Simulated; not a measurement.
Nudged elastic band, with input and output: AlNH4F2

- system: AlNH4F2
- method: RKS BLYP/def2-SVP

It belongs to a series of runs on one base structure; here: band between the two ends. Figures and captions count atoms from 1; the log counts them from 0 in places.

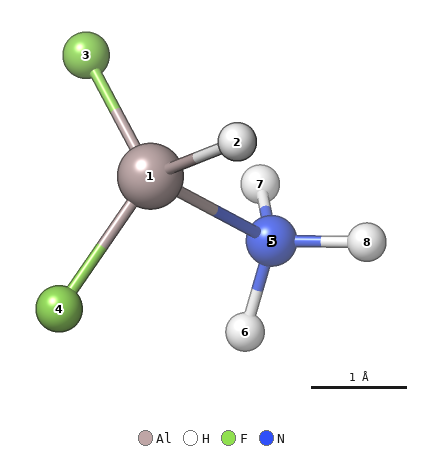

*The input geometry (ball-and-stick view, seen at a tilt; atoms are numbered from 1 in the order of the input). Sticks mark near contacts.*

Bond lengths as drawn: Al–F 1.70 Å, Al–H 1.59 Å, Al–N 2.07 Å and H–N 1.03 Å.

**Input file**
```yaml
crystal:
  periodic: [false, false, false]
  atoms:
    - { symbol: Al, position_ang: [0.008986, -0.031712, 0.217848] }
    - { symbol: H, position_ang: [-0.237047, 0.924079, 1.46223] }
    - { symbol: F, position_ang: [1.552495, -0.048639, -0.486492] }
    - { symbol: F, position_ang: [-1.270949, -0.278637, -0.868096] }
    - { symbol: "N", position_ang: [0.066798, -1.961145, 0.9648] }
    - { symbol: H, position_ang: [-0.669617, -2.516159, 0.501055] }
    - { symbol: H, position_ang: [0.976856, -2.380784, 0.717409] }
    - { symbol: H, position_ang: [-0.059522, -2.053103, 1.983947] }
basis:
  gaussian: { orbitals: def2-SVP }
hamiltonian:
  xc: blyp
neb:
  order_check: false
  images: 5
  f_tol: 0.05
  max_iterations: 60
  final_atoms:
    - { symbol: Al, position_ang: [0.10243622, -0.66541961, -0.12412835] }
    - { symbol: H, position_ang: [-0.24068722, 0.51446276, 1.9515308] }
    - { symbol: F, position_ang: [1.4995043, 0.24168756, -0.27966936] }
    - { symbol: F, position_ang: [-1.33614927, -0.00827486, -0.6698979] }
    - { symbol: "N", position_ang: [0.17231091, -2.35110756, 0.41627156] }
    - { symbol: H, position_ang: [-0.6242588, -2.99251546, 0.41327701] }
    - { symbol: H, position_ang: [1.03159475, -2.84802889, 0.66176064] }
    - { symbol: H, position_ang: [-0.23675089, -0.23690393, 2.12355662] }
  initial_path:
    images:
      - { positions_ang: [[0.008986, -0.031712, 0.217848], [-0.237047, 0.924079, 1.46223], [1.552495, -0.048639, -0.486492], [-1.270949, -0.278637, -0.868096], [0.066798, -1.961145, 0.9648], [-0.669617, -2.516159, 0.501055], [0.976856, -2.380784, 0.717409], [-0.059522, -2.053103, 1.983947]] }
      - { positions_ang: [[0.0090186, -0.02043699, 0.14632146], [-0.17373947, 0.61395433, 1.61229421], [1.53392314, -0.02705332, -0.59040948], [-1.32359197, -0.18724214, -0.87355416], [0.07663174, -2.00907797, 0.87548887], [-0.58003054, -2.63218272, 0.3837537], [0.86293432, -2.37111699, 1.00351431], [-0.03714583, -1.7129442, 1.93529209]] }
      - { positions_ang: [[0.00905119, -0.00916199, 0.07479492], [-0.11043193, 0.30382966, 1.76235842], [1.51535129, -0.00546764, -0.69432695], [-1.37623495, -0.09584729, -0.87901232], [0.08646549, -2.05701094, 0.78617774], [-0.49044408, -2.74820644, 0.2664524], [0.74901264, -2.36144997, 1.28961961], [-0.01476965, -1.37278539, 1.88663719]] }
      - { positions_ang: [[0.00908379, 0.00211302, 0.00326838], [-0.0471244, -0.00629502, 1.91242263], [1.49677943, 0.01611803, -0.79824443], [-1.42887792, -0.00445243, -0.88447048], [0.09629923, -2.10494391, 0.69686661], [-0.40085762, -2.86423015, 0.1491511], [0.63509097, -2.35178296, 1.57572492], [0.00760652, -1.03262659, 1.83798228]] }
      - { positions_ang: [[0.04020126, -0.22039786, -0.0391972], [-0.11164534, 0.16729091, 1.92545869], [1.49768772, 0.09130788, -0.62538607], [-1.39796837, -0.00572657, -0.81294629], [0.12163646, -2.18699846, 0.60333493], [-0.47532468, -2.90699192, 0.23719307], [0.7672589, -2.51719827, 1.27107016], [-0.07384595, -0.7673857, 1.93317372]] }
      - { positions_ang: [[0.07131874, -0.44290874, -0.08166278], [-0.17616628, 0.34087683, 1.93849475], [1.49859601, 0.16649772, -0.45252772], [-1.36705882, -0.00700072, -0.7414221], [0.14697369, -2.26905301, 0.50980324], [-0.54979174, -2.94975369, 0.32523504], [0.89942683, -2.68261358, 0.9664154], [-0.15529842, -0.50214482, 2.02836517]] }
      - { positions_ang: [[0.10243622, -0.66541961, -0.12412835], [-0.24068722, 0.51446276, 1.9515308], [1.4995043, 0.24168756, -0.27966936], [-1.33614927, -0.00827486, -0.6698979], [0.17231091, -2.35110756, 0.41627156], [-0.6242588, -2.99251546, 0.41327701], [1.03159475, -2.84802889, 0.66176064], [-0.23675089, -0.23690393, 2.12355662]] }
```

Run on 1 thread of Arm Neoverse V2, 24 GiB of memory available, shared host.

Launch command:
```bash
dft run input.yaml --threads 1 --pin off --max-ram 2048MiB --backend cpu --events-out ev --progress --plain --runs-dir out
```

**Output**
```
Engine: dft, aarch64-unknown-linux-gnu
Functional definition: BLYP
  parameter beta = 0.0042
  parameter a = 0.04918
  parameter b = 0.132
  parameter c = 0.2533
  parameter d = 0.349
  exchange = b88_x(beta = beta)
  correlation = lyp_c(a = a, b = b, c = c, d = d)
893 factors; their error is unknown
mean field evaluation 1: about -13572.5291 eV, gradient 7.5e1 eV
mean field evaluation 2: about -13546.2081 eV, gradient 1.4e2 eV
mean field evaluation 4: about -13582.2084 eV, gradient 8.5e0 eV
mean field evaluation 8: about -13582.3416 eV, gradient 3.3e-2 eV
mean field evaluation 16: about -13582.2908 eV, gradient 1.4e-5 eV
mean field -13582.29081881 eV, -499.1399811838 hartree, gradient 1.4e-5 eV, S^2 0.000000; 0 other end points of the search recorded, 0 dependent functions left out
the calculation of the forces begins
reference -13582.29115064 eV, -499.1399933785 hartree; 21, 21 occupied and 59, 59 virtual orbitals, 893 factors
893 factors; their error is unknown
mean field evaluation 32: about -13581.4866 eV, gradient 2.6e-5 eV
mean field -13581.48656018 eV, -499.1104252244 hartree, gradient 2.6e-5 eV, S^2 0.000000; 0 other end points of the search recorded, 0 dependent functions left out
[... from here on the field's lines of each further geometry are left out, up to the last ...]
NEB iter   1: max|band force component| = 9.315e0 eV/Å  barrier→ = 3.6046 eV  barrier← = 2.8003 eV  Δτ_max = 0.2000 Å  (185 SCF iters)
NEB iter   2: max|band force component| = 2.907e0 eV/Å  barrier→ = 2.3515 eV  barrier← = 1.5473 eV  Δτ_max = 0.2000 Å  (163 SCF iters)
NEB iter   3: max|band force component| = 4.008e0 eV/Å  barrier→ = 1.8322 eV  barrier← = 1.0279 eV  Δτ_max = 0.1010 Å  (154 SCF iters)
NEB iter   4: max|band force component| = 8.968e-1 eV/Å  barrier→ = 1.5022 eV  barrier← = 0.6979 eV  Δτ_max = 0.2000 Å  (137 SCF iters)
NEB iter   5: max|band force component| = 6.242e-1 eV/Å  barrier→ = 1.2306 eV  barrier← = 0.4264 eV  Δτ_max = 0.1375 Å  (144 SCF iters)
NEB iter   6: max|band force component| = 6.891e-1 eV/Å  barrier→ = 1.2428 eV  barrier← = 0.4386 eV  CI = image 4  Δτ_max = 0.1915 Å  (134 SCF iters)
NEB iter   7: max|band force component| = 1.310e0 eV/Å  barrier→ = 1.4608 eV  barrier← = 0.6566 eV  CI = image 4  Δτ_max = 0.0942 Å  (141 SCF iters)
NEB iter   8: max|band force component| = 6.953e-1 eV/Å  barrier→ = 1.4119 eV  barrier← = 0.6077 eV  CI = image 4  Δτ_max = 0.0499 Å  (136 SCF iters)
NEB iter   9: max|band force component| = 1.503e-1 eV/Å  barrier→ = 1.4030 eV  barrier← = 0.5987 eV  CI = image 4  Δτ_max = 0.0209 Å  (140 SCF iters)
NEB iter  10: max|band force component| = 1.078e-1 eV/Å  barrier→ = 1.3989 eV  barrier← = 0.5946 eV  CI = image 4  Δτ_max = 0.0691 Å  (141 SCF iters)
NEB iter  11: max|band force component| = 1.746e-1 eV/Å  barrier→ = 1.3943 eV  barrier← = 0.5901 eV  CI = image 4  Δτ_max = 0.0293 Å  (136 SCF iters)
NEB iter  12: max|band force component| = 6.321e-2 eV/Å  barrier→ = 1.3931 eV  barrier← = 0.5888 eV  CI = image 4  Δτ_max = 0.0282 Å  (138 SCF iters)
NEB iter  13: max|band force component| = 1.290e-1 eV/Å  barrier→ = 1.3928 eV  barrier← = 0.5886 eV  CI = image 4  Δτ_max = 0.0141 Å  (141 SCF iters)
the calculation of the forces begins
reference -13581.38054475 eV, -499.1065292291 hartree; 21, 21 occupied and 59, 59 virtual orbitals, 893 factors
893 factors; their error is unknown
mean field evaluation 672: about -13580.8980 eV, gradient 1.9e-3 eV
mean field -13580.89801497 eV, -499.0887965870 hartree, gradient 1.1e-5 eV, S^2 0.000000; 1 other end points of the search recorded, 0 dependent functions left out
the calculation of the forces begins
reference -13580.89834100 eV, -499.0888085683 hartree; 21, 21 occupied and 59, 59 virtual orbitals, 893 factors
NEB iter  14: max|band force component| = 1.455e-2 eV/Å  barrier→ = 1.3928 eV  barrier← = 0.5885 eV  CI = image 4  Δτ_max = 0.0000 Å  (247 SCF iters)
```

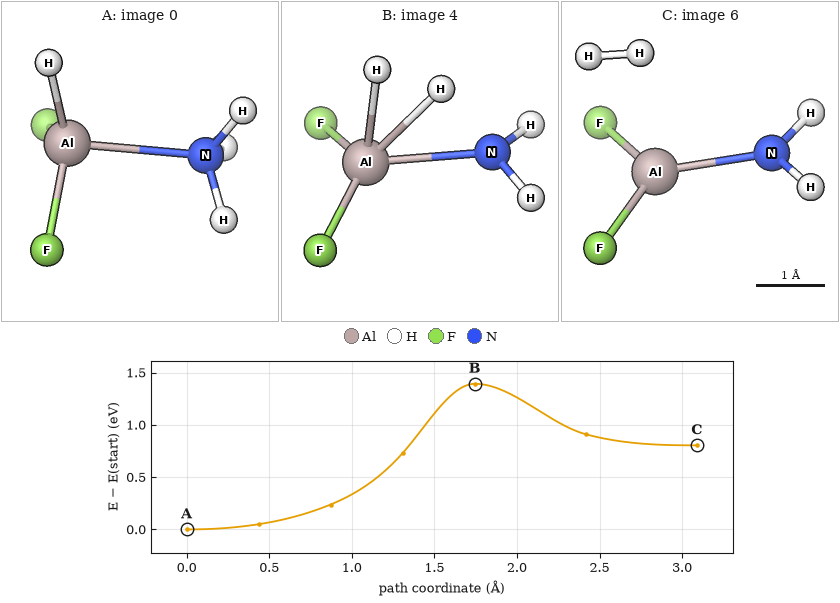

*Images of the last band (counted from 0; ball-and-stick, seen at a tilt) above the energy along the path; the line is a cubic interpolation that uses the forces.*

The highest image is number 4, 1.393 eV above the start and 0.589 eV above the end (the climbing image); the end lies 0.804 eV above the start. The path is 3.09 Å long. The band converged in 14 iterations.

```
Total energy: -13580.89834100 eV, -499.0888085683 hartree
Atom 0 at     0.063188    -0.344500    -0.000693 Å, force    -0.002335    -0.015207     0.008219 eV/Å
Atom 1 at    -0.212134     0.051056     1.742440 Å, force    -0.001826     0.002772     0.002028 eV/Å
Atom 2 at     1.552388     0.266006    -0.466472 Å, force    -0.000535     0.005786    -0.005577 eV/Å
Atom 3 at    -1.324189     0.020829    -0.866356 Å, force     0.003131     0.004262    -0.003242 eV/Å
Atom 4 at     0.102317    -2.063287     0.785240 Å, force     0.001852     0.005262    -0.000715 eV/Å
Atom 5 at    -0.674568    -2.730721     0.685972 Å, force    -0.000626     0.000727    -0.000890 eV/Å
Atom 6 at     0.980524    -2.583714     0.915307 Å, force    -0.001475    -0.001526     0.000801 eV/Å
Atom 7 at    -0.119526    -0.961769     1.697263 Å, force     0.001814    -0.002076    -0.000625 eV/Å
Dipole moment:     0.002606    -0.680367     0.403163 e Å
this run last wrote the band of iteration 14 to [file]
```

**The last band as extended XYZ (Å, eV, eV/Å)**
```
8
Properties=species:S:1:pos:R:3:forces:R:3 image=0 energy=-13582.29082
Al    0.0090   -0.0317    0.2178    0.0040  -0.0084  -0.0176
H    -0.2370    0.9241    1.4622   -0.0004  -0.0045   0.0057
F     1.5525   -0.0486   -0.4865   -0.0009   0.0025   0.0037
F    -1.2709   -0.2786   -0.8681   -0.0011   0.0017   0.0038
N     0.0668   -1.9611    0.9648   -0.0001   0.0060   0.0035
H    -0.6696   -2.5162    0.5011    0.0027   0.0027   0.0032
H     0.9769   -2.3808    0.7174   -0.0049   0.0022   0.0030
H    -0.0595   -2.0531    1.9839    0.0007  -0.0022  -0.0053
8
Properties=species:S:1:pos:R:3:forces:R:3 image=1 energy=-13582.24118
Al    0.0239   -0.0560    0.1566   -0.0089   0.0222   0.0340
H    -0.2245    0.6886    1.5421   -0.0066   0.1419  -0.0305
F     1.5610    0.0610   -0.5424   -0.0008  -0.0520   0.0060
F    -1.2693   -0.1605   -0.9305    0.0094  -0.0519   0.0087
N     0.0696   -1.9781    0.9254   -0.0056   0.0154   0.0231
H    -0.6797   -2.6034    0.5899    0.0070   0.0335  -0.0558
H     0.9690   -2.4724    0.8177    0.0035   0.0328  -0.0557
H    -0.0819   -1.8253    1.9338    0.0020  -0.1420   0.0703
8
Properties=species:S:1:pos:R:3:forces:R:3 image=2 energy=-13582.05260
Al    0.0385   -0.0953    0.1046   -0.0208   0.1500   0.0814
H    -0.2125    0.4416    1.5945   -0.0159   0.3583  -0.0790
F     1.5765    0.1469   -0.5494   -0.0129  -0.0795  -0.0455
F    -1.2770   -0.0663   -0.9536    0.0345  -0.0765  -0.0399
N     0.0730   -2.0035    0.8819   -0.0037   0.0278   0.0220
H    -0.6976   -2.6601    0.6848    0.0097   0.0332  -0.0795
H     0.9585   -2.5309    0.9192    0.0066   0.0317  -0.0789
H    -0.0914   -1.5785    1.8108    0.0025  -0.4451   0.2193
8
Properties=species:S:1:pos:R:3:forces:R:3 image=3 energy=-13581.56084
Al    0.0499   -0.1971    0.0494   -0.0953   0.7123   0.2932
H    -0.2062    0.2103    1.6422   -0.0009   0.5769  -0.3257
F     1.5790    0.2014   -0.5249    0.0373  -0.1128  -0.1508
F    -1.3046   -0.0260   -0.9314    0.0214  -0.1145  -0.1535
N     0.0804   -2.0181    0.8679   -0.0493   0.1783   0.2537
H    -0.6981   -2.6844    0.7440   -0.0316   0.1620   0.0953
H     0.9594   -2.5480    0.9766   -0.0226   0.1607   0.0974
H    -0.0916   -1.2843    1.6690    0.1410  -1.5628  -0.1096
8
Properties=species:S:1:pos:R:3:forces:R:3 image=4 energy=-13580.89802
Al    0.0632   -0.3445   -0.0007   -0.0023  -0.0152   0.0082
H    -0.2121    0.0511    1.7424   -0.0018   0.0028   0.0020
F     1.5524    0.2660   -0.4665   -0.0005   0.0058  -0.0056
F    -1.3242    0.0208   -0.8664    0.0031   0.0043  -0.0032
N     0.1023   -2.0633    0.7852    0.0019   0.0053  -0.0007
H    -0.6746   -2.7307    0.6860   -0.0006   0.0007  -0.0009
H     0.9805   -2.5837    0.9153   -0.0015  -0.0015   0.0008
H    -0.1195   -0.9618    1.6973    0.0018  -0.0021  -0.0006
8
Properties=species:S:1:pos:R:3:forces:R:3 image=5 energy=-13581.38022
Al    0.1007   -0.5634   -0.1338    0.0132  -0.1584  -0.0984
H    -0.2333    0.2064    1.9246   -0.0236   0.1186   0.1168
F     1.5157    0.2915   -0.3905   -0.0209  -0.0010   0.0477
F    -1.3237    0.0436   -0.7677    0.0088   0.0108   0.0409
N     0.1449   -2.2141    0.5403    0.0314  -0.0903  -0.1571
H    -0.6622   -2.8397    0.5858    0.0086  -0.0744  -0.0421
H     0.9969   -2.6924    0.8400    0.0248  -0.0836  -0.0459
H    -0.1711   -0.5780    1.8940   -0.0423   0.2785   0.1380
8
Properties=species:S:1:pos:R:3:forces:R:3 image=6 energy=-13581.48656
Al    0.1024   -0.6654   -0.1241   -0.0033  -0.0099   0.0079
H    -0.2407    0.5145    1.9515   -0.0008   0.0090   0.0023
F     1.4995    0.2417   -0.2797   -0.0034   0.0072  -0.0052
F    -1.3361   -0.0083   -0.6699    0.0085   0.0040  -0.0071
N     0.1723   -2.3511    0.4163   -0.0088  -0.0006   0.0029
H    -0.6243   -2.9925    0.4133    0.0081   0.0021   0.0030
H     1.0316   -2.8480    0.6618   -0.0019  -0.0011  -0.0044
H    -0.2368   -0.2369    2.1236    0.0016  -0.0106   0.0006
```

**Results in brief**

```json
{"quantity": "outcome", "value": "converged"}
{"quantity": "highest image above the start", "value": "1.393 eV"}
{"quantity": "highest image above the end", "value": "0.589 eV"}
{"quantity": "wall time", "value": "2.1 min"}
{"quantity": "peak memory", "value": "0.14 GiB"}
```

Whether the highest image is a saddle point, and of what order, was not checked.
